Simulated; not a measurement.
## Fe: geometry relaxation

Fe (Im-3m, 1 atom in the cell), computed with DFT, LDA, PAW with the program's default frozen-core files, scalar-relativistic, spin-polarised.

The structure was built on a prototype by a generator; it need not be a known phase. It belongs to a series of runs on one base structure; here: cell relaxed at zero pressure. Figures and captions count atoms from 1; the log counts them from 0 in places.

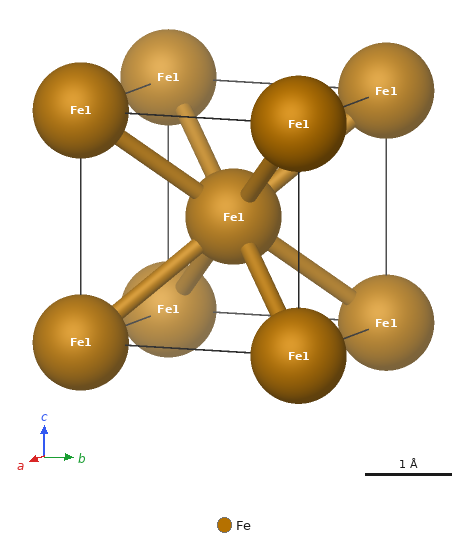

*The input geometry (ball-and-stick view of the cell 2 times as large as that of the calculation, set on its symmetry axes, seen slightly off an axis; atoms are numbered from 1 in the order of the input). An atom can appear more than once, as a periodic image.*

Key numbers

```json
{"quantity": "outcome", "value": "converged"}
{"quantity": "space group (tolerance 0.01 Å)", "value": "Im-3m (229)"}
{"quantity": "electrons treated", "value": "16"}
{"quantity": "free energy", "value": "−4419.9566 eV"}
{"quantity": "Fermi energy", "value": "20.310 eV"}
{"quantity": "net moment of the cell", "value": "1.99 μB"}
{"quantity": "integrated absolute moment", "value": "2.03 μB"}
{"quantity": "pressure", "value": "0.01 GPa"}
{"quantity": "final volume", "value": "10.41 Å³"}
{"quantity": "largest force (length of the vector) at the end", "value": "under 0.001 eV/Å"}
{"quantity": "final cell", "value": "a = 2.382 Å, b = 2.382 Å, c = 2.382 Å, α = 109.47°, β = 109.47°, γ = 109.47°"}
{"quantity": "hardware", "value": "2 threads of Arm Neoverse V2, 112 GiB of memory available, shared host"}
{"quantity": "wall time", "value": "20 s (CPU time 38 s)"}
{"quantity": "peak memory", "value": "0.42 GiB"}
```

Input file
```yaml
crystal:
  lattice:
    - [-1.3745838961, 1.3745838961, 1.3745838961]
    - [1.3745838961, -1.3745838961, 1.3745838961]
    - [1.3745838961, 1.3745838961, -1.3745838961]
  atoms:
    - { symbol: Fe, position: [0.0, 0.0, 0.0], spin: 2.5 }
magnetization:
  spin_polarized: true
kpoints:
  mp_grid: { grid: [26, 26, 26] }
scf:
  occupations: { method: fermi_dirac, width: 0.1 }
hamiltonian:
  xc: lda
  pseudopotentials: { kind: paw }
output:
  forces: true
  stress: true
relax:
  f_tol: 0.005
  max_steps: 40
  cell: {}
```

Launched with:
```bash
dft run input.yaml --threads 2 --pin off --max-ram 7168MiB --backend cpu --events-out ev --progress --plain --runs-dir out
```

What the program printed
```
Engine: dft, aarch64-unknown-linux-gnu
Pseudopotentials: kind: paw
Pseudopotential: Fe, paw, valence charge 16, recommended cutoff 420 eV (normal), Fe.paw
Functional definition: SPW92
  exchange = slater_x
  correlation = pw_c
Crystal: 1 atoms, lattice volume = 10.389 Å³
Basis set: ecut = 420 eV, 201 PW (Γ)
Bands: 14, of which v1, the nominal top of the filled ones, is band 8 counted from 1 (7 counted from 0)
Symmetry: 48 space group operations
Space group: Im-3m (ITA 229), of the structure as read, at distance tolerance 2.2e-5 Å
Magnetic group: BNS 229.140 (UNI 1642), of the structure as read, at distance tolerance 2.2e-5 Å
k-points: 511 of 17576
Non-local potential: Fe, projectors of the file, l = 0: 3, l = 1: 2, l = 2: 3, l = 3: 1
PAW form: soft (Blöchl's): semilocal exchange-correlation on the pseudo side does not see the compensation charge
PAW frozen core: Fe, regenerated for the run's functional, and the local potential with it (the file was generated under x = pbe(κ = 0.804, μ = 0.2195149727645171), c = pbe(β = 0.06672455060314922))
PAW one-centre angular grid: Fe, 590 points (default); XC on 64 Gauss nodes
Initial density: superposition of atomic densities (chi_scale 0.1, normalization cell)
Starting moments: Σ|m| = 2.5 μB on 1 of 1 site
Initial wavefunctions: pseudopotential atomic-orbital guess
Functional: x = slater, c = lda
SCF iter   1: F=—  HF=-4420.052567 eV  |F-HF|=—  |Δ(HF+E_count)|=         —  Δρ=1.03e-1 (↑1.03e-1 ↓9.18e-2)  dr2=2.29e0  dr2_m=8.49e-2  M=2.108 μB ∫|m|=2.127 μB  β_m=0.30  ethr=3.10e-3  ⟨swp⟩=4.8  Hψ=69989  notcnv=0
Mixer restart at iter 1: flushing history
preconditioner: auto → none  [metal: Δε(μ)=0.009 eV  Ē_g=15.469 eV  σ=0.100 eV  W_gap=0.02  n_scr=0 (ndim 8)  ℏωp=32.6 eV  f_vac=0.000  D(μ)=0.76/eV (n_scr^D=12)]
SCF iter   2: F=—  HF=-4419.133583 eV  |F-HF|=—  |Δ(HF+E_count)|=   9.19e-1  Δρ=2.91e-2 (↑2.91e-2 ↓2.06e-2)  dr2=3.32e-2  dr2_m=4.27e-2  M=2.163 μB ∫|m|=2.199 μB  β_m=0.29  ethr=3.10e-3  ⟨swp⟩=3.7  Hψ=37835  notcnv=0  defer=534
SCF iter   3: F=—  HF=-4419.453927 eV  |F-HF|=—  |Δ(HF+E_count)|=         —  Δρ=2.36e-2 (↑1.85e-2 ↓2.36e-2)  dr2=2.05e-3  dr2_m=4.08e-2  M=2.024 μB ∫|m|=2.055 μB  β_m=0.29  ethr=2.07e-4  ⟨swp⟩=2.6  Hψ=29469  notcnv=0  defer=534
Mixer restart at iter 3: flushing history
SCF iter   4: F=—  HF=-4419.640670 eV  |F-HF|=—  |Δ(HF+E_count)|=   1.87e-1  Δρ=1.80e-2 (↑1.25e-2 ↓1.80e-2)  dr2=3.84e-3  dr2_m=2.10e-2  M=2.018 μB ∫|m|=2.053 μB  β_m=0.62  ethr=1.28e-5  ⟨swp⟩=2.0  Hψ=27545  notcnv=0  defer=534
SCF iter   5: F=—  HF=-4419.944033 eV  |F-HF|=—  |Δ(HF+E_count)|=   3.03e-1  Δρ=7.19e-3 (↑7.19e-3 ↓3.55e-3)  dr2=1.31e-3  dr2_m=2.05e-3  M=1.981 μB ∫|m|=2.025 μB  β_m=0.63  ethr=1.28e-5  ⟨swp⟩=3.1  Hψ=32148  notcnv=0  defer=533
SCF iter   6: F=—  HF=-4419.953599 eV  |F-HF|=—  |Δ(HF+E_count)|=   9.57e-3  Δρ=6.44e-3 (↑6.44e-3 ↓4.03e-3)  dr2=8.03e-3  dr2_m=1.44e-4  M=1.997 μB ∫|m|=2.043 μB  β_m=0.57  ethr=8.17e-6  ⟨swp⟩=2.0  Hψ=32396  notcnv=0  defer=503
SCF iter   7: F=—  HF=-4419.956614 eV  |F-HF|=—  |Δ(HF+E_count)|=   3.01e-3  Δρ=8.52e-4 (↑8.52e-4 ↓2.63e-4)  dr2=5.56e-5  dr2_m=1.73e-5  M=1.982 μB ∫|m|=2.028 μB  β_m=0.78  ethr=8.17e-6  ⟨swp⟩=2.0  Hψ=27845  notcnv=0  defer=494
SCF iter   8: F=—  HF=-4419.956626 eV  |F-HF|=—  |Δ(HF+E_count)|=   1.27e-5  Δρ=4.13e-4 (↑4.13e-4 ↓6.91e-5)  dr2=1.26e-5  dr2_m=3.50e-6  M=1.982 μB ∫|m|=2.028 μB  β_m=0.89  ethr=3.48e-7  ⟨swp⟩=1.0  Hψ=15140  notcnv=0  defer=492
SCF iter   9: F=—  HF=-4419.956624 eV  |F-HF|=—  |Δ(HF+E_count)|=   2.75e-6  Δρ=4.93e-5 (↑4.93e-5 ↓1.07e-5)  dr2=2.51e-7  dr2_m=3.69e-8  M=1.982 μB ∫|m|=2.028 μB  β_m=0.95  ethr=7.86e-8  ⟨swp⟩=1.9  Hψ=17654  notcnv=0  defer=492
SCF iter  10: F=—  HF=-4419.956624 eV  |F-HF|=—  |Δ(HF+E_count)|=   9.09e-9  Δρ=1.71e-6 (↑1.71e-6 ↓7.50e-7)  dr2=3.29e-10  dr2_m=5.56e-11  M=1.983 μB ∫|m|=2.028 μB  β_m=0.97  ethr=1.57e-9  ⟨swp⟩=2.6  Hψ=21655  notcnv=0  defer=492
SCF iter  11: F=-4419.956624 eV  HF=-4419.956624 eV  |F-HF|=4.55e-12  |Δ(HF+E_count)|=  2.56e-10  Δρ=1.62e-7 (↑1.62e-7 ↓9.73e-8)  dr2=5.51e-12  dr2_m=1.67e-13  M=1.983 μB ∫|m|=2.028 μB  ethr=2.06e-12  ⟨swp⟩=1.3  Hψ=38574  notcnv=0
SCF 1 converged in 11 iterations: F = -4419.956624 eV  dr2 = 5.51e-12
  greatest PAW one-centre occupation: 1.003 electrons in one spin orbital (limit 2), on the Fe atom at site 0 (counted from 0), in its partial waves of l = 1
relax step   1: F+E_penalty+E_count = -4419.95662366 eV  Δ(F+E_penalty+E_count) = +0.000e0 eV  max|allowed force component| = 0.000e0 eV/Å  Δτ_max = 0.0000 Å  P = +0.459 GPa  Ω = 10.389 Å³  (11 SCF iters, dr2 threshold 1.00e-7 eV, accepted)
Crystal: 1 atoms, lattice volume = 10.399 Å³
Initial density: handed on by an earlier stage of this run
Starting moments: Σ|m| = 2.5 μB on 1 of 1 site; this step starts from the density that it was given
Initial wavefunctions: those handed on with the density
iter 1 solved again at ethr=1.00e-7 eV; its pass at ethr=3.10e-3 eV (dr2=1.60e-5 eV) is discarded
SCF iter   1: F=—  HF=-4419.956635 eV  |F-HF|=—  |Δ(HF+E_count)|=         —  Δρ=5.49e-4 (↑5.49e-4 ↓1.46e-4)  dr2=1.58e-5  dr2_m=1.01e-5  M=1.985 μB ∫|m|=2.031 μB  β_m=0.65  ethr=1.00e-7  ⟨swp⟩=2.0  Hψ=84896  notcnv=0
preconditioner: auto → none  [metal: Δε(μ)=0.004 eV  Ē_g=15.958 eV  σ=0.100 eV  W_gap=0.01  n_scr=0 (ndim 8)  ℏωp=32.6 eV  f_vac=0.000  D(μ)=1.00/eV (n_scr^D=12)]
SCF iter   2: F=—  HF=-4419.956636 eV  |F-HF|=—  |Δ(HF+E_count)|=   3.20e-7  Δρ=3.99e-4 (↑3.99e-4 ↓2.11e-4)  dr2=2.19e-5  dr2_m=8.60e-7  M=1.983 μB ∫|m|=2.029 μB  β_m=0.33  ethr=9.86e-8  ⟨swp⟩=2.2  Hψ=22249  notcnv=0
SCF iter   3: F=—  HF=-4419.956629 eV  |F-HF|=—  |Δ(HF+E_count)|=   6.32e-6  Δρ=9.88e-5 (↑8.94e-5 ↓9.88e-5)  dr2=2.08e-8  dr2_m=8.24e-7  M=1.984 μB ∫|m|=2.030 μB  β_m=0.57  ethr=9.86e-8  ⟨swp⟩=2.4  Hψ=20211  notcnv=0
SCF iter   4: F=—  HF=-4419.956631 eV  |F-HF|=—  |Δ(HF+E_count)|=   2.22e-6  Δρ=3.07e-5 (↑1.59e-5 ↓3.07e-5)  dr2=1.69e-7  dr2_m=7.53e-9  M=1.984 μB ∫|m|=2.030 μB  β_m=0.78  ethr=1.30e-10  ⟨swp⟩=2.3  Hψ=23840  notcnv=0
SCF iter   5: F=—  HF=-4419.956632 eV  |F-HF|=—  |Δ(HF+E_count)|=   6.29e-7  Δρ=5.25e-6 (↑2.40e-6 ↓5.25e-6)  dr2=2.09e-9  dr2_m=8.17e-10  M=1.984 μB ∫|m|=2.030 μB  β_m=0.78  ethr=1.30e-10  ⟨swp⟩=2.0  Hψ=23072  notcnv=0
SCF iter   6: F=-4419.956632 eV  HF=-4419.956632 eV  |F-HF|=1.22e-8  |Δ(HF+E_count)|=   4.38e-9  Δρ=8.06e-6 (↑8.06e-6 ↓5.91e-6)  dr2=1.41e-8  dr2_m=1.97e-10  M=1.984 μB ∫|m|=2.030 μB  ethr=1.30e-11  ⟨swp⟩=1.8  Hψ=42043  notcnv=0
SCF 2 converged in 6 iterations: F = -4419.956632 eV  dr2 = 1.41e-8
relax step   2: F+E_penalty+E_count = -4419.95663209 eV  Δ(F+E_penalty+E_count) = -8.426e-6 eV  max|allowed force component| = 0.000e0 eV/Å  Δτ_max = 0.0000 Å  P = +0.212 GPa  Ω = 10.399 Å³  energy of the carried Pulay correction = -1.278e-5 eV  (6 SCF iters, dr2 threshold 1.00e-7 eV, accepted)
Crystal: 1 atoms, lattice volume = 10.408 Å³
iter 1 solved again at ethr=7.42e-8 eV; its pass at ethr=3.10e-3 eV (dr2=1.19e-5 eV) is discarded
SCF iter   1: F=—  HF=-4419.956629 eV  |F-HF|=—  |Δ(HF+E_count)|=         —  Δρ=4.72e-4 (↑4.72e-4 ↓1.25e-4)  dr2=1.17e-5  dr2_m=7.44e-6  M=1.986 μB ∫|m|=2.032 μB  β_m=0.65  ethr=7.42e-8  ⟨swp⟩=2.0  Hψ=84296  notcnv=0
preconditioner: auto → none  [metal: Δε(μ)=0.005 eV  Ē_g=15.948 eV  σ=0.100 eV  W_gap=0.01  n_scr=0 (ndim 8)  ℏωp=32.6 eV  f_vac=0.000  D(μ)=1.00/eV (n_scr^D=12)]
SCF iter   2: F=—  HF=-4419.956629 eV  |F-HF|=—  |Δ(HF+E_count)|=   4.48e-7  Δρ=3.46e-4 (↑3.46e-4 ↓1.83e-4)  dr2=1.66e-5  dr2_m=6.52e-7  M=1.985 μB ∫|m|=2.031 μB  β_m=0.33  ethr=7.30e-8  ⟨swp⟩=2.2  Hψ=22233  notcnv=0
SCF iter   3: F=—  HF=-4419.956625 eV  |F-HF|=—  |Δ(HF+E_count)|=   4.72e-6  Δρ=8.62e-5 (↑7.52e-5 ↓8.62e-5)  dr2=1.63e-8  dr2_m=6.06e-7  M=1.986 μB ∫|m|=2.032 μB  β_m=0.58  ethr=7.30e-8  ⟨swp⟩=2.4  Hψ=20111  notcnv=0
SCF iter   4: F=—  HF=-4419.956626 eV  |F-HF|=—  |Δ(HF+E_count)|=   1.83e-6  Δρ=2.61e-5 (↑1.29e-5 ↓2.61e-5)  dr2=1.19e-7  dr2_m=6.10e-9  M=1.986 μB ∫|m|=2.032 μB  β_m=0.79  ethr=1.02e-10  ⟨swp⟩=2.4  Hψ=23995  notcnv=0
SCF iter   5: F=—  HF=-4419.956627 eV  |F-HF|=—  |Δ(HF+E_count)|=   4.75e-7  Δρ=3.22e-6 (↑2.91e-6 ↓3.22e-6)  dr2=6.29e-11  dr2_m=8.23e-10  M=1.986 μB ∫|m|=2.032 μB  β_m=0.80  ethr=1.02e-10  ⟨swp⟩=2.0  Hψ=23056  notcnv=0
SCF iter   6: F=-4419.956627 eV  HF=-4419.956627 eV  |F-HF|=1.14e-8  |Δ(HF+E_count)|=   7.18e-9  Δρ=7.70e-6 (↑7.70e-6 ↓5.79e-6)  dr2=1.32e-8  dr2_m=1.52e-10  M=1.986 μB ∫|m|=2.032 μB  ethr=1.00e-12  ⟨swp⟩=1.0  Hψ=41489  notcnv=0
SCF 3 converged in 6 iterations: F = -4419.956627 eV  dr2 = 1.32e-8
relax step   3: F+E_penalty+E_count = -4419.95662696 eV  Δ(F+E_penalty+E_count) = +5.126e-6 eV  max|allowed force component| = 0.000e0 eV/Å  Δτ_max = 0.0000 Å  P = +0.002 GPa  Ω = 10.408 Å³  energy of the carried Pulay correction = -2.375e-5 eV  (6 SCF iters, dr2 threshold 1.00e-7 eV, accepted)
Initial wavefunctions: pseudopotential atomic-orbital guess (no wavefunctions were taken with the density)
iter 1 solved again at ethr=2.61e-9 eV; its pass at ethr=3.10e-3 eV (dr2=4.17e-7 eV) is discarded
SCF iter   1: F=—  HF=-4419.956648 eV  |F-HF|=—  |Δ(HF+E_count)|=         —  Δρ=1.25e-5 (↑1.25e-5 ↓7.71e-6)  dr2=2.57e-8  dr2_m=6.78e-10  M=1.986 μB ∫|m|=2.032 μB  β_m=0.65  ethr=2.61e-9  ⟨swp⟩=3.3  Hψ=113815  notcnv=0
preconditioner: auto → none  [metal: Δε(μ)=0.002 eV  Ē_g=15.946 eV  σ=0.100 eV  W_gap=0.00  n_scr=0 (ndim 8)  ℏωp=32.6 eV  f_vac=0.000  D(μ)=1.00/eV (n_scr^D=12)]
SCF iter   2: F=—  HF=-4419.956648 eV  |F-HF|=—  |Δ(HF+E_count)|=   8.36e-9  Δρ=1.15e-5 (↑1.15e-5 ↓2.23e-6)  dr2=1.01e-8  dr2_m=2.54e-9  M=1.986 μB ∫|m|=2.032 μB  β_m=0.39  ethr=1.60e-10  ⟨swp⟩=2.2  Hψ=19750  notcnv=0
SCF iter   3: F=—  HF=-4419.956648 eV  |F-HF|=—  |Δ(HF+E_count)|=   4.38e-9  Δρ=2.12e-6 (↑1.87e-6 ↓2.12e-6)  dr2=9.48e-10  dr2_m=6.88e-12  M=1.986 μB ∫|m|=2.032 μB  β_m=0.46  ethr=6.33e-11  ⟨swp⟩=2.6  Hψ=21454  notcnv=0
SCF iter   4: F=—  HF=-4419.956648 eV  |F-HF|=—  |Δ(HF+E_count)|=  3.54e-10  Δρ=3.20e-7 (↑2.11e-7 ↓3.20e-7)  dr2=3.56e-12  dr2_m=3.91e-12  M=1.986 μB ∫|m|=2.032 μB  β_m=0.62  ethr=5.92e-12  ⟨swp⟩=1.0  Hψ=14314  notcnv=0
SCF iter   5: F=—  HF=-4419.956648 eV  |F-HF|=—  |Δ(HF+E_count)|=  1.31e-10  Δρ=2.07e-7 (↑2.07e-7 ↓7.67e-8)  dr2=5.87e-12  dr2_m=6.75e-13  M=1.986 μB ∫|m|=2.032 μB  β_m=0.81  ethr=1.00e-12  ⟨swp⟩=1.0  Hψ=14317  notcnv=0
SCF iter   6: F=—  HF=-4419.956648 eV  |F-HF|=—  |Δ(HF+E_count)|=  5.64e-11  Δρ=8.44e-8 (↑6.33e-8 ↓8.44e-8)  dr2=1.71e-12  dr2_m=1.84e-14  M=1.986 μB ∫|m|=2.032 μB  β_m=0.90  ethr=1.00e-12  ⟨swp⟩=1.0  Hψ=14309  notcnv=0
SCF iter   7: F=-4419.956648 eV  HF=-4419.956648 eV  |F-HF|=9.09e-13  |Δ(HF+E_count)|=  9.09e-12  Δρ=5.69e-8 (↑5.69e-8 ↓1.81e-8)  dr2=2.96e-13  dr2_m=4.14e-14  M=1.986 μB ∫|m|=2.032 μB  ethr=1.00e-12  ⟨swp⟩=3.9  Hψ=52744  notcnv=0
SCF 4 converged in 7 iterations: F = -4419.956648 eV  dr2 = 2.96e-13
relax step   4: F+E_penalty+E_count = -4419.95664772 eV  Δ(F+E_penalty+E_count) = -2.076e-5 eV  max|allowed force component| = 0.000e0 eV/Å  Δτ_max = 0.0000 Å  P = +0.008 GPa  Ω = 10.408 Å³  stress off target by 7.69e-3 GPa  SCF on the basis re-selected at this cell (its energy is not comparable with the rows above)  (7 SCF iters)
```

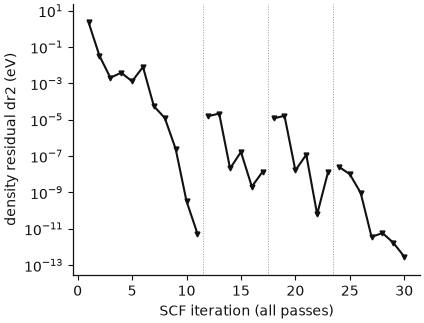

*Convergence of the self-consistent field: density residual dr2 against the SCF iteration. The dotted lines part the SCF passes of the relaxation: geometry steps, rejected trials and re-solves on a re-selected basis.*

The passes take 11, 6, 6 and 7 iterations.

```
basis re-selected at this cell: Δ(F+E_penalty+E_count) = -2.076e-5 eV, ΔP = +0.006 GPa vs the last step (what re-selecting the basis moved, of the pressure what is left beyond the Pulay correction that the steps carried, after the strain that the cell walked since its last selection, with what the two solves' SCF thresholds leave and, on support functions, any second-order correction that the steps lacked; it is no measure of the basis error at this ecutwfc). This SCF's stress stands 7.69e-3 GPa from its target on what of the cell is left free (relax.cell.stress_tol is 5.00e-2 GPa) and its largest allowed force component is 0.00e0 eV/Å (relax.f_tol is 5.00e-3 eV/Å): within both
SCF converged after 7 iterations
Magnetization: 1.9859 μB (8.9930 up, 7.0070 down)
Absolute magnetization: 2.0321 μB (∫|ρ↑−ρ↓|, with the PAW one-centre terms)
Spin contamination: 0.0180 ħ² per cell (⟨S²⟩ above its minimum at these occupations)
Per-site moments (μB) at R_I (Å): [(1.9862393438197632, 0.9826928838566145)]
Free energy (F): -4419.956648 eV
Harris-Foulkes:  -4419.956648 eV  (|F-HF|=9.09e-13)
Internal energy: -4419.923386 eV  (E = F + TS)
E sigma→0 (E₀):  -4419.940017 eV
Entropy (-TS):   -0.033262 eV (-33.262 meV/atom)
Fermi energy:    20.309880 eV
--- Per-component energies (eV) ---
  E_band       = -183.827209
  E_kinetic    = 353.988612
  E_local      = -1959.434481  (includes V_loc(G=0)·N_el)
  E_nonlocal   = 221.360843
  E_hartree    = 825.568729
  E_xc         = -118.262809
  E_vxc        = -153.077401  (∫ρ·V_xc dr)
  E_paw        = -1305.127063  (= ΣΔE_a)
  E_vpaw       = -297.803220  (= ΣTr[D̂ρ^β])
  E_aug_tail   = 0.000948  (compensation charges beyond the density's cutoff)
  E_ewald      = -2438.419701
  E_core_change = 0.401536  (= ΣΔE_core)
  E_smearing   = -0.033262  (= −TS)
  E_closure    = 0.000000  (closes the sum)
  Σ components = -4419.956648   (vs F -4419.956648, Δ=0.00e0)
--- Forces (eV/Å), atoms counted from 1 ---
  atom   1  Fe    -0.00000000     0.00000000     0.00000000
  max |Σ_I F_I| component: 1.77e-31 eV/Å
--- Stress (GPa, compression-positive) ---
        0.007695       0.000000       0.000000
        0.000000       0.007695       0.000000
        0.000000       0.000000       0.007695
  P = ⅓ Tr σ = 0.0077 GPa (0.077 kbar)
--- Relaxed structure (3 steps of the walk, 3 accepted, 1 SCFs on fresh bases) ---
  F+E_penalty+E_count = -4419.95664772 eV   max|allowed force component| = 0.000e0 eV/Å   (the final SCF, on the basis selected at the relaxed cell)
  cell:  # Å, volume = 10.4078 Å³
    - [-1.3754133358190206, 1.3754133358190206, 1.3754133358190206]
    - [1.3754133358190206, -1.3754133358190206, 1.3754133358190206]
    - [1.3754133358190206, 1.3754133358190206, -1.3754133358190206]
  atoms:
    - { symbol: Fe, position: [0.0, 0.0, 0.0] }
```

Trajectory as extended XYZ (Å, eV, eV/Å), 4 frames, from step=1 to step=4
```
1
Lattice="-1.3746 1.3746 1.3746 1.3746 -1.3746 1.3746 1.3746 1.3746 -1.3746" Properties=species:S:1:pos:R:3:forces:R:3 step=1 energy=-4419.95662 pressure_GPa=0.46
Fe    0.0000    0.0000    0.0000    0.0000   0.0000   0.0000
1
Lattice="-1.3750 1.3750 1.3750 1.3750 -1.3750 1.3750 1.3750 1.3750 -1.3750" Properties=species:S:1:pos:R:3:forces:R:3 step=2 energy=-4419.95663 pressure_GPa=0.21
Fe    0.0000    0.0000    0.0000    0.0000   0.0000   0.0000
1
Lattice="-1.3754 1.3754 1.3754 1.3754 -1.3754 1.3754 1.3754 1.3754 -1.3754" Properties=species:S:1:pos:R:3:forces:R:3 step=3 energy=-4419.95663 pressure_GPa=0.00
Fe    0.0000    0.0000    0.0000    0.0000   0.0000   0.0000
1
Lattice="-1.3754 1.3754 1.3754 1.3754 -1.3754 1.3754 1.3754 1.3754 -1.3754" Properties=species:S:1:pos:R:3:forces:R:3 step=4 energy=-4419.95665 pressure_GPa=0.01
Fe    0.0000    0.0000    0.0000    0.0000   0.0000   0.0000
```

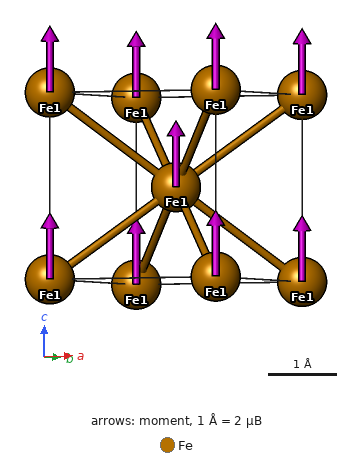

*Magnetic moments of the sites as pink arrows (ball-and-stick view of the cell 2 times as large as that of the calculation, set on its symmetry axes, seen at an oblique angle; atoms are numbered from 1 in the order of the input); small moments hardly show. The run is collinear, so the axis drawn is arbitrary.*

Site moments: Fe1 (1.99 μB). They are counted near the atoms and needn't add up to the moment of the cell.
